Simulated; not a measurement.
# Al3Ag5: from a guess to a relaxed structure, part 2 of 3

Where does this trial cell of Al3Ag5 go when cell and atoms are let free?

DFT PBE, scalar-relativistic, plane waves, PAW.

## (3) Coarse relaxation

The input, input.yaml:

```yaml
crystal:
  lattice:
    - [4.6882363, 0.0, 0.0]
    - [0.0, 4.6882363, 0.0]
    - [0.0, 0.0, 4.6882363]
  atoms:
    - { symbol: Al, position: [0.0, 0.5, 0.5] }
    - { symbol: Al, position: [0.5, 0.0, 0.5] }
    - { symbol: Al, position: [0.5, 0.5, 0.0] }
    - { symbol: Ag, position: [0.5, 0.0, 0.0] }
    - { symbol: Ag, position: [0.0, 0.5, 0.0] }
    - { symbol: Ag, position: [0.0, 0.0, 0.5] }
    - { symbol: Ag, position: [0.5, 0.5, 0.5] }
    - { symbol: Ag, position: [0.0, 0.0, 0.0] }
basis:
  ecutwfc: 420
kpoints:
  mp_grid: { grid: [4, 4, 4] }
hamiltonian:
  xc: pbe
scf:
  occupations: { method: gaussian, width: 0.1 }
  lower_state_search: "off"
output:
  forces: true
  stress: true
  eigenvalues: true
relax:
  adjacent_minimum: "off"
  f_tol: 0.04
  max_steps: 70
  cell: { stress_tol: 0.4 }
```

Command:

```
$ dft run input.yaml --threads 1 --pin off --max-ram 2560MiB --backend cpu --events-out ev --progress --plain --runs-dir out
```

Log:

```text
Warning: RAYON_NUM_THREADS=1 ignored (pool sized by the plan → 1); use --threads N
Engine: dft, x86_64-unknown-linux-gnu
Pseudopotentials: kind: paw
Pseudopotential: Al, paw, valence charge 3, recommended cutoff 420 eV (normal), Al.paw
Pseudopotential: Ag, paw, valence charge 19, recommended cutoff 420 eV (normal), Ag.paw
Functional definition: PBE
  parameter kappa = 0.804
  parameter beta = 0.06672455060314922
  exchange = pbe_x(kappa = kappa, mu = beta*pi^2/3)
  correlation = pbe_c(beta = beta)
Crystal: 8 atoms, lattice volume = 103.045 Å³
Basis set: ecut = 420 eV, 2007 PW (Γ), exchange–correlation on 64×64×64 points (8 copies of the dense FFT grid, shifted against one another)
Bands: 63, of which v1, the nominal top of the filled ones, is band 52 counted from 1 (51 counted from 0)
Symmetry: 48 space group operations
Space group: Pm-3m (ITA 221), of the structure as read, at distance tolerance 4.7e-5 Å
k-points: 10 of 64
Non-local potential: Al, projectors of the file, l = 0: 2, l = 1: 2, l = 2: 1
Non-local potential: Ag, projectors of the file, l = 0: 3, l = 1: 2, l = 2: 2, l = 3: 1
PAW form: soft (Blöchl's): semilocal exchange-correlation on the pseudo side does not see the compensation charge
PAW one-centre angular grid: Al, 110 points (default); XC on 64 Gauss nodes
PAW one-centre angular grid: Ag, 590 points (default); XC on 64 Gauss nodes
Initial density: superposition of atomic densities (neutral atoms: chi_scale 0, normalization atom), corrected by the library's trained network
Initial wavefunctions: pseudopotential atomic-orbital guess
Functional: x = pbe(κ = 0.804, μ = 0.2195149727645171), c = pbe(β = 0.06672455060314922)
SCF iter   1: F=—  HF=-39552.947142 eV  |F-HF|=—  |Δ(HF+E_count)|=         —  Δρ=7.64e-3  dr2=1.02e-1  ethr=1.77e-3  ⟨swp⟩=5.8  Hψ=2384  notcnv=0  defer=5
preconditioner: auto → Resta (q_TF=auto, 2.732 Å⁻¹)  ε∞=8.0  [insulator: Δε(μ)=0.214 eV  Ē_g=11.022 eV  σ=0.100 eV  W_gap=0.54  n_scr=32 (ndim 8)  ℏωp=29.3 eV  f_vac=0.000  D(μ)=2.77/eV (n_scr^D=18)  ε∞_Penn≈8.0]
SCF iter   2: F=—  HF=-39552.924409 eV  |F-HF|=—  |Δ(HF+E_count)|=   2.27e-2  Δρ=3.11e-3  dr2=1.80e-2  ethr=9.83e-5  ⟨swp⟩=1.1  Hψ=732  notcnv=0  defer=7
preconditioner: auto → Kerker (q_TF=auto, 2.732 Å⁻¹)  [metal: Δε(μ)=0.048 eV  Ē_g=11.062 eV  σ=0.100 eV  W_gap=0.26  n_scr=32 (ndim 8)  ℏωp=29.3 eV  f_vac=0.000  D(μ)=2.98/eV (n_scr^D=18)]
SCF iter   3: F=—  HF=-39552.919385 eV  |F-HF|=—  |Δ(HF+E_count)|=   5.02e-3  Δρ=1.11e-3  dr2=3.50e-3  ethr=1.73e-5  ⟨swp⟩=2.0  Hψ=626  notcnv=0  defer=7
SCF iter   4: F=—  HF=-39552.918390 eV  |F-HF|=—  |Δ(HF+E_count)|=   9.95e-4  Δρ=3.32e-4  dr2=8.76e-5  ethr=3.36e-6  ⟨swp⟩=2.1  Hψ=823  notcnv=0  defer=7
SCF iter   5: F=—  HF=-39552.917317 eV  |F-HF|=—  |Δ(HF+E_count)|=   1.07e-3  Δρ=1.09e-4  dr2=1.36e-5  ethr=8.42e-8  ⟨swp⟩=2.0  Hψ=1112  notcnv=0  defer=7
SCF iter   6: F=—  HF=-39552.917313 eV  |F-HF|=—  |Δ(HF+E_count)|=   4.01e-6  Δρ=3.57e-5  dr2=1.14e-6  ethr=1.31e-8  ⟨swp⟩=2.0  Hψ=891  notcnv=0  defer=7
SCF iter   7: F=—  HF=-39552.917312 eV  |F-HF|=—  |Δ(HF+E_count)|=   2.10e-7  Δρ=8.70e-6  dr2=1.10e-7  ethr=1.09e-9  ⟨swp⟩=2.0  Hψ=912  notcnv=0  defer=7
SCF iter   8: F=-39552.917312 eV  HF=-39552.917312 eV  |F-HF|=2.37e-9  |Δ(HF+E_count)|=   2.32e-8  Δρ=1.85e-6  dr2=3.07e-9  ethr=9.62e-11  ⟨swp⟩=8.9  Hψ=2410  notcnv=0
SCF 1 converged in 8 iterations: F = -39552.917312 eV  dr2 = 3.07e-9
relax step   1: F+E_penalty+E_count = -39552.91731236 eV  Δ(F+E_penalty+E_count) = +0.000e0 eV  max|allowed force component| = 4.911e-29 eV/Å  Δτ_max = 0.0000 Å  P = +88.252 GPa  Ω = 103.045 Å³  (8 SCF iters, dr2 threshold 1.00e-7 eV, accepted)
Crystal: 8 atoms, lattice volume = 118.862 Å³
Basis set: ecut = 420 eV, 2325 PW (Γ), exchange–correlation on 64×64×64 points (8 copies of the dense FFT grid, shifted against one another)
Initial density: handed on by an earlier stage of this run
Initial wavefunctions: those handed on with the density
iter 1 solved again at ethr=8.54e-4 eV; its pass at ethr=3.10e-3 eV (dr2=8.88e-1 eV) is discarded
SCF iter   1: F=—  HF=-39559.371460 eV  |F-HF|=—  |Δ(HF+E_count)|=         —  Δρ=2.04e-2  dr2=8.99e-1  ethr=8.54e-4  ⟨swp⟩=1.4  Hψ=3036  notcnv=0
preconditioner: auto → Resta (q_TF=auto, 2.668 Å⁻¹)  ε∞=8.2  [insulator: Δε(μ)=0.107 eV  Ē_g=10.180 eV  σ=0.100 eV  W_gap=0.51  n_scr=32 (ndim 8)  ℏωp=27.2 eV  f_vac=0.000  D(μ)=5.22/eV (n_scr^D=32)  ε∞_Penn≈8.2]
SCF iter   2: F=—  HF=-39559.142639 eV  |F-HF|=—  |Δ(HF+E_count)|=   2.29e-1  Δρ=8.45e-3  dr2=1.08e-1  ethr=8.54e-4  ⟨swp⟩=2.0  Hψ=1011  notcnv=0
SCF iter   3: F=—  HF=-39559.112487 eV  |F-HF|=—  |Δ(HF+E_count)|=   3.02e-2  Δρ=3.27e-3  dr2=1.50e-2  ethr=1.03e-4  ⟨swp⟩=1.1  Hψ=731  notcnv=0
SCF iter   4: F=—  HF=-39559.108981 eV  |F-HF|=—  |Δ(HF+E_count)|=   3.51e-3  Δρ=6.80e-4  dr2=3.34e-4  ethr=1.44e-5  ⟨swp⟩=2.0  Hψ=912  notcnv=0
SCF iter   5: F=—  HF=-39559.107800 eV  |F-HF|=—  |Δ(HF+E_count)|=   1.18e-3  Δρ=1.85e-4  dr2=3.66e-5  ethr=3.22e-7  ⟨swp⟩=2.0  Hψ=1006  notcnv=0
SCF iter   6: F=—  HF=-39559.107797 eV  |F-HF|=—  |Δ(HF+E_count)|=   3.24e-6  Δρ=7.28e-5  dr2=5.53e-6  ethr=3.52e-8  ⟨swp⟩=2.0  Hψ=1115  notcnv=0
SCF iter   7: F=-39559.107797 eV  HF=-39559.107797 eV  |F-HF|=1.33e-7  |Δ(HF+E_count)|=   1.75e-7  Δρ=1.43e-5  dr2=2.76e-7  ethr=7.69e-10  ⟨swp⟩=6.5  Hψ=2868  notcnv=0
SCF 2 converged in 7 iterations: F = -39559.107797 eV  dr2 = 2.76e-7
relax step   2: F+E_penalty+E_count = -39559.10779673 eV  Δ(F+E_penalty+E_count) = -6.190e0 eV  max|allowed force component| = 2.113e-29 eV/Å  Δτ_max = 0.0000 Å  P = +42.304 GPa  Ω = 118.862 Å³  energy of the carried Pulay correction = -9.972e-3 eV  (7 SCF iters, dr2 threshold 8.00e-7 eV, accepted)
Crystal: 8 atoms, lattice volume = 136.220 Å³
Basis set: ecut = 420 eV, 2601 PW (Γ), exchange–correlation on 64×64×64 points (8 copies of the dense FFT grid, shifted against one another)
iter 1 solved again at ethr=6.66e-4 eV; its pass at ethr=3.10e-3 eV (dr2=6.92e-1 eV) is discarded
SCF iter   1: F=—  HF=-39562.308917 eV  |F-HF|=—  |Δ(HF+E_count)|=         —  Δρ=1.73e-2  dr2=7.00e-1  ethr=6.66e-4  ⟨swp⟩=1.4  Hψ=2944  notcnv=0
preconditioner: auto → Kerker (q_TF=auto, 2.608 Å⁻¹)  [metal: Δε(μ)=0.120 eV  Ē_g=9.224 eV  σ=0.100 eV  W_gap=0.49  n_scr=32 (ndim 8)  ℏωp=25.5 eV  f_vac=0.000  D(μ)=3.55/eV (n_scr^D=26)]
SCF iter   2: F=—  HF=-39562.147391 eV  |F-HF|=—  |Δ(HF+E_count)|=   1.62e-1  Δρ=7.38e-3  dr2=1.35e-1  ethr=6.66e-4  ⟨swp⟩=2.1  Hψ=1017  notcnv=0
SCF iter   3: F=—  HF=-39562.113200 eV  |F-HF|=—  |Δ(HF+E_count)|=   3.42e-2  Δρ=3.13e-3  dr2=2.95e-2  ethr=1.30e-4  ⟨swp⟩=1.1  Hψ=741  notcnv=0
SCF iter   4: F=—  HF=-39562.105424 eV  |F-HF|=—  |Δ(HF+E_count)|=   7.78e-3  Δρ=7.91e-4  dr2=1.59e-3  ethr=2.84e-5  ⟨swp⟩=2.0  Hψ=915  notcnv=0  defer=1
SCF iter   5: F=—  HF=-39562.105038 eV  |F-HF|=—  |Δ(HF+E_count)|=   3.86e-4  Δρ=2.65e-4  dr2=1.22e-4  ethr=1.53e-6  ⟨swp⟩=2.0  Hψ=900  notcnv=0  defer=1
SCF iter   6: F=—  HF=-39562.105386 eV  |F-HF|=—  |Δ(HF+E_count)|=   3.49e-4  Δρ=5.58e-5  dr2=5.54e-6  ethr=1.18e-7  ⟨swp⟩=2.3  Hψ=996  notcnv=0  defer=1
SCF iter   7: F=—  HF=-39562.105386 eV  |F-HF|=—  |Δ(HF+E_count)|=   4.02e-7  Δρ=3.13e-5  dr2=1.14e-6  ethr=7.69e-10  ⟨swp⟩=8.9  Hψ=2786  notcnv=0
SCF iter   8: F=-39562.105386 eV  HF=-39562.105386 eV  |F-HF|=2.50e-8  |Δ(HF+E_count)|=   2.48e-7  Δρ=6.80e-6  dr2=6.50e-8  ethr=7.69e-10  ⟨swp⟩=4.2  Hψ=1904  notcnv=0
SCF 3 converged in 8 iterations: F = -39562.105386 eV  dr2 = 6.50e-8
relax step   3: F+E_penalty+E_count = -39562.10538582 eV  Δ(F+E_penalty+E_count) = -2.998e0 eV  max|allowed force component| = 1.695e-29 eV/Å  Δτ_max = 0.0000 Å  P = +15.894 GPa  Ω = 136.220 Å³  energy of the carried Pulay correction = -1.941e-2 eV  (8 SCF iters, dr2 threshold 8.00e-7 eV, accepted)
[... 14 lines left out ...]
relax step   4: F+E_penalty+E_count = -39562.93510687 eV  Δ(F+E_penalty+E_count) = -8.297e-1 eV  max|allowed force component| = 2.146e-28 eV/Å  Δτ_max = 0.0000 Å  P = -0.214 GPa  Ω = 155.129 Å³  energy of the carried Pulay correction = -2.828e-2 eV  (8 SCF iters, dr2 threshold 8.00e-7 eV, accepted)
[... 12 lines left out ...]
relax step   5: F+E_penalty+E_count = -39563.15523150 eV  Δ(F+E_penalty+E_count) = -2.201e-1 eV  max|allowed force component| = 2.872e-28 eV/Å  Δτ_max = 0.0000 Å  P = +2.380 GPa  Ω = 155.129 Å³  stress off target by 2.38e0 GPa  SCF on the basis re-selected at this cell (its energy is not comparable with the rows above)  (7 SCF iters)
[... 13 lines left out ...]
relax step   6: F+E_penalty+E_count = -39563.19141149 eV  Δ(F+E_penalty+E_count) = -3.618e-2 eV  max|allowed force component| = 3.093e-29 eV/Å  Δτ_max = 0.0000 Å  P = +0.579 GPa  Ω = 159.278 Å³  energy of the carried Pulay correction = -1.446e-3 eV  (7 SCF iters, dr2 threshold 8.00e-7 eV, accepted)
[... 11 lines left out ...]
relax step   7: F+E_penalty+E_count = -39563.19353145 eV  Δ(F+E_penalty+E_count) = -2.120e-3 eV  max|allowed force component| = 3.542e-28 eV/Å  Δτ_max = 0.0000 Å  P = +0.013 GPa  Ω = 160.741 Å³  energy of the carried Pulay correction = -2.002e-3 eV  (6 SCF iters, dr2 threshold 8.00e-7 eV, accepted)
Basis set: ecut = 420 eV, 3119 PW (Γ), exchange–correlation on 80×80×80 points (8 copies of the dense FFT grid, shifted against one another)
iter 1 solved again at ethr=4.71e-8 eV; its pass at ethr=3.10e-3 eV (dr2=4.90e-5 eV) is discarded
SCF iter   1: F=—  HF=-39563.195157 eV  |F-HF|=—  |Δ(HF+E_count)|=         —  Δρ=7.91e-5  dr2=1.36e-6  ethr=4.71e-8  ⟨swp⟩=3.0  Hψ=3720  notcnv=0
preconditioner: auto → Kerker (q_TF=auto, 2.537 Å⁻¹)  [metal: Δε(μ)=0.046 eV  Ē_g=7.937 eV  σ=0.100 eV  W_gap=0.25  n_scr=32 (ndim 8)  ℏωp=23.4 eV  f_vac=0.000  D(μ)=4.65/eV (n_scr^D=26)]
SCF iter   2: F=—  HF=-39563.195207 eV  |F-HF|=—  |Δ(HF+E_count)|=   5.05e-5  Δρ=4.00e-5  dr2=4.21e-7  ethr=1.31e-9  ⟨swp⟩=2.5  Hψ=964  notcnv=0
SCF iter   3: F=—  HF=-39563.195212 eV  |F-HF|=—  |Δ(HF+E_count)|=   5.06e-6  Δρ=9.10e-6  dr2=3.41e-8  ethr=4.05e-10  ⟨swp⟩=2.5  Hψ=1037  notcnv=0
SCF iter   4: F=—  HF=-39563.195212 eV  |F-HF|=—  |Δ(HF+E_count)|=   1.76e-7  Δρ=1.25e-6  dr2=6.23e-9  ethr=3.28e-11  ⟨swp⟩=2.0  Hψ=1047  notcnv=0
SCF iter   5: F=-39563.195212 eV  HF=-39563.195212 eV  |F-HF|=7.49e-10  |Δ(HF+E_count)|=   1.32e-9  Δρ=7.80e-7  dr2=1.15e-9  ethr=4.92e-12  ⟨swp⟩=5.4  Hψ=2181  notcnv=0
SCF 8 converged in 5 iterations: F = -39563.195212 eV  dr2 = 1.15e-9
relax step   8: F+E_penalty+E_count = -39563.19521223 eV  Δ(F+E_penalty+E_count) = -1.681e-3 eV  max|allowed force component| = 1.906e-28 eV/Å  Δτ_max = 0.0000 Å  P = -0.000 GPa  Ω = 160.741 Å³  stress off target by 3.75e-4 GPa  SCF on the basis re-selected at this cell (its energy is not comparable with the rows above)  (5 SCF iters)
basis re-selected at this cell: Δ(F+E_penalty+E_count) = -1.681e-3 eV, ΔP = -0.013 GPa vs the last step (what re-selecting the basis moved, of the pressure what is left beyond the Pulay correction that the steps carried, after the strain that the cell walked since its last selection, with what the two solves' SCF thresholds leave and, on support functions, any second-order correction that the steps lacked; it is no measure of the basis error at this ecutwfc). The dense FFT grid was sized anew with the basis: this SCF ran on 40×40×40 points, the steps before it on 36×36×36, so part of this shift can come from that change (see relax.cell in the input reference). This SCF's stress stands 3.75e-4 GPa from its target on what of the cell is left free (relax.cell.stress_tol is 4.00e-1 GPa) and its largest allowed force component is 1.91e-28 eV/Å (relax.f_tol is 4.00e-2 eV/Å): within both
SCF converged after 5 iterations
Free energy (F): -39563.195212 eV
Harris-Foulkes:  -39563.195212 eV  (|F-HF|=7.49e-10)
Internal energy: -39563.171972 eV  (E = F + TS)
E sigma→0 (E₀):  -39563.183592 eV
Entropy (-TS):   -0.023240 eV (-2.905 meV/atom)
Fermi energy:    11.158987 eV
--- Per-component energies (eV) ---
  E_band       = -1726.785306
  E_kinetic    = 2697.361202
  E_local      = -15816.982460  (includes V_loc(G=0)·N_el)
  E_nonlocal   = 426.865509
  E_hartree    = 7144.025100
  E_xc         = -1040.386981
  E_vxc        = -1257.053706  (∫ρ·V_xc dr)
  E_paw        = -20908.732187  (= ΣΔE_a)
  E_vpaw       = -2065.025172  (= ΣTr[D̂ρ^β])
  E_aug_tail   = 0.001549  (compensation charges beyond the density's cutoff)
  E_ewald      = -12065.323703
  E_smearing   = -0.023240  (= −TS)
  E_closure    = 0.000000  (closes the sum)
  Σ components = -39563.195212   (vs F -39563.195212, Δ=0.00e0)
--- Forces (eV/Å), atoms counted from 1 ---
  atom   1  Al     0.00000000    -0.00000000    -0.00000000
  atom   2  Al    -0.00000000    -0.00000000     0.00000000
  atom   3  Al     0.00000000     0.00000000     0.00000000
  atom   4  Ag    -0.00000000     0.00000000    -0.00000000
  atom   5  Ag     0.00000000    -0.00000000     0.00000000
  atom   6  Ag    -0.00000000    -0.00000000    -0.00000000
  atom   7  Ag     0.00000000     0.00000000     0.00000000
  atom   8  Ag    -0.00000000     0.00000000     0.00000000
  max |Σ_I F_I| component: 9.10e-29 eV/Å
--- Stress (GPa, compression-positive) ---
       -0.000375      -0.000000       0.000000
       -0.000000      -0.000375       0.000000
        0.000000       0.000000      -0.000375
  P = ⅓ Tr σ = -0.0004 GPa (-0.004 kbar)
--- Band table (eV; the first three rows and the last of 10) ---
  k-point 0: bands = ["-81.4157", "-81.2778", "-81.2774", "-81.2774", "-80.7547", "-44.8770", "-44.8770", "-44.8770", "-44.7714", "-44.7714", "-44.7714", "-44.7709", "-44.7709", "-44.7709", "-44.7105", "-44.7105", "-44.7105", "-44.2241", "-44.2241", "-44.2241", "2.8234", "4.4438", "4.4438", "5.1988", "5.1988", "5.3472", "5.3960", "5.3960", "5.3960", "6.0270", "6.0270", "6.0270", "6.1856", "6.1856", "6.3380", "6.7003", "6.7003", "6.7003", "6.8007", "6.8007", "6.8007", "7.5581", "7.5581", "7.7087", "7.7087", "7.7087", "8.6395", "8.6395", "8.6395", "9.9192", "10.2688", "10.2688", "12.1231", "12.1231", "12.1231", "13.1008", "13.1008", "13.1008", "14.8966", "14.8966", "15.9160", "16.8397", "16.8397"]
  k-point 1: bands = ["-81.4157", "-81.2778", "-81.2775", "-81.2774", "-80.7547", "-44.8770", "-44.8770", "-44.8770", "-44.7714", "-44.7713", "-44.7713", "-44.7709", "-44.7709", "-44.7709", "-44.7105", "-44.7105", "-44.7034", "-44.2317", "-44.2242", "-44.2242", "3.1387", "4.4630", "4.6129", "5.2043", "5.2795", "5.4348", "5.5159", "5.5159", "5.5876", "5.9845", "6.0803", "6.0943", "6.0943", "6.1652", "6.2459", "6.4708", "6.4708", "6.6605", "6.6605", "6.6799", "6.7011", "6.8009", "7.5018", "7.5878", "7.5878", "7.7069", "7.7231", "9.2211", "9.2211", "10.0657", "10.1144", "11.4863", "11.7437", "11.7437", "11.8352", "12.3679", "13.1507", "13.1507", "15.0441", "16.0384", "16.0384", "16.5066", "16.6144"]
  k-point 2: bands = ["-81.4157", "-81.2777", "-81.2775", "-81.2774", "-80.7548", "-44.8771", "-44.8770", "-44.8770", "-44.7714", "-44.7712", "-44.7712", "-44.7710", "-44.7710", "-44.7709", "-44.7106", "-44.7106", "-44.6960", "-44.2396", "-44.2242", "-44.2242", "3.7913", "4.1390", "4.8314", "5.2089", "5.3053", "5.4808", "5.7137", "5.7137", "5.8340", "5.8942", "5.9348", "6.0458", "6.0961", "6.0961", "6.1981", "6.3344", "6.3344", "6.3460", "6.4490", "6.4490", "6.7019", "6.8011", "7.0400", "7.4424", "7.5016", "7.5016", "7.7051", "9.9184", "10.1015", "10.2098", "10.2098", "10.6973", "10.6973", "11.0727", "11.1869", "13.7456", "13.7456", "14.9368", "15.0757", "15.0757", "15.5176", "15.7929", "16.9962"]
  k-point 9: bands = ["-81.4157", "-81.2775", "-81.2775", "-81.2775", "-80.7550", "-44.8771", "-44.8771", "-44.8771", "-44.7721", "-44.7721", "-44.7721", "-44.7700", "-44.7700", "-44.7700", "-44.6978", "-44.6950", "-44.6950", "-44.2398", "-44.2398", "-44.2398", "5.3106", "5.4408", "5.4408", "5.4408", "5.7519", "5.7519", "5.7964", "5.7964", "5.7964", "5.8144", "5.8144", "5.8144", "6.1040", "6.1040", "6.1040", "6.5907", "6.5907", "6.6024", "6.6024", "6.6024", "6.6376", "6.6376", "6.6569", "6.6569", "6.6569", "7.2771", "7.2771", "7.2771", "8.2595", "8.3283", "8.5699", "8.5699", "8.5699", "16.7590", "16.7590", "16.7590", "16.8858", "16.8858", "16.9093", "16.9093", "16.9093", "16.9106", "16.9106"]
--- Relaxed structure (6 steps of the walk, 6 accepted, 2 SCFs on fresh bases) ---
  F+E_penalty+E_count = -39563.19521223 eV   max|allowed force component| = 1.906e-28 eV/Å   (the final SCF, on the basis selected at the relaxed cell)
  cell:  # Å, volume = 160.7414 Å³
    - [5.437207141278967, 2.8898980050935552e-33, 1.861732279574328e-33]
    - [2.8898980050935552e-33, 5.437207141278967, 0.0]
    - [3.916057553587379e-33, 0.0, 5.437207141278967]
  atoms:
    - { symbol: Al, position: [4.412896290087518e-37, 0.5000000000000001, 0.5000000000000001] }
    - { symbol: Al, position: [0.5000000000000001, -3.376534282475932e-37, 0.5000000000000001] }
    - { symbol: Al, position: [0.5000000000000001, 0.5000000000000001, -1.604689560016041e-37] }
    - { symbol: Ag, position: [0.5000000000000001, -5.783568622424728e-37, -1.6046895599850368e-37] }
    - { symbol: Ag, position: [4.292544572995933e-36, 0.5000000000000001, -5.348965199769209e-38] }
    - { symbol: Ag, position: [4.720461788982791e-36, -9.795292522393334e-37, 0.5000000000000001] }
    - { symbol: Ag, position: [0.5000000000000001, 0.5000000000000001, 0.5000000000000001] }
    - { symbol: Ag, position: [1.6180619729774962e-36, -9.260396002101172e-37, -1.6046895597673034e-37] }
```

It took 24 s on 1 thread of Intel Xeon 6975P-C (Granite Rapids), shared host; peak memory 0.47 GiB.

The steps of the relaxation:

```
step  E - E(step 1) (eV/cell)  largest force component (eV/Å)  pressure (GPa)  volume (Å³)
   1                   0.0000                          0.0000           88.25       103.05
   2                  -6.1905                          0.0000           42.30       118.86
   3                  -9.1881                          0.0000           15.89       136.22
   4                 -10.0178                          0.0000           -0.21       155.13
   5                 -10.2379                          0.0000            2.38       155.13
   6                 -10.2741                          0.0000            0.58       159.28
   7                 -10.2762                          0.0000            0.01       160.74
   8                 -10.2779                          0.0000            0.00       160.74
```

Step 1 is the start. Steps 5, 8 each repeat the geometry before them on a plane-wave basis chosen anew, so the energy can jump there without any move.

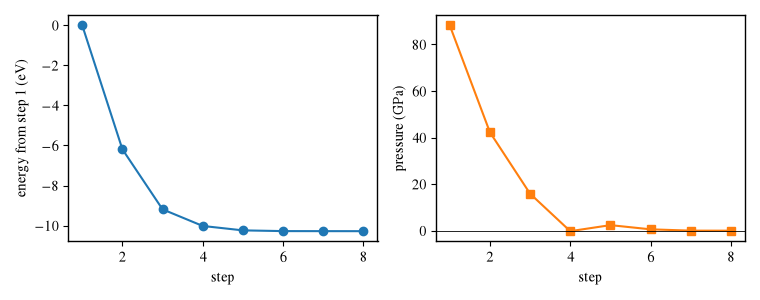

Energy and pressure along the relaxation.

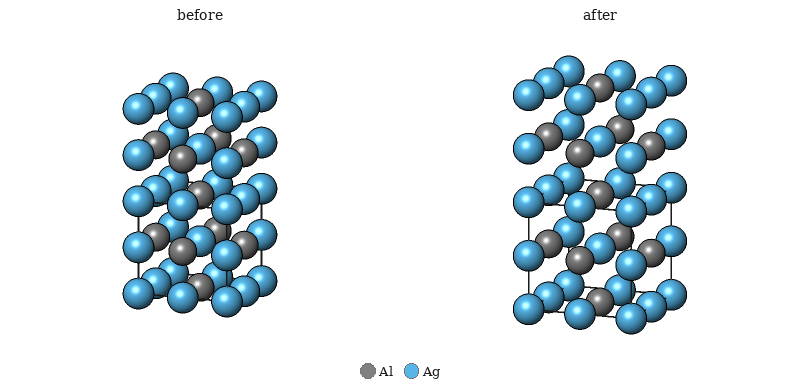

Before and after, at one scale.

|  | before | after | change |
| --- | --- | --- | --- |
| a (Å) | 4.688 | 5.437 | +16.0 % |
| b (Å) | 4.688 | 5.437 | +16.0 % |
| c (Å) | 4.688 | 5.437 | +16.0 % |
| volume (Å³/atom) | 12.88 | 20.09 | +56.0 % |
| shortest distance (Å) | 2.344 | 2.719 | +16.0 % |
| space group (0.01 Å) | Pm-3m | Pm-3m | same |

The run keeps the 48 symmetry operations of the start, so it could not have lowered the symmetry.

(Continued in part 3 of 3.)
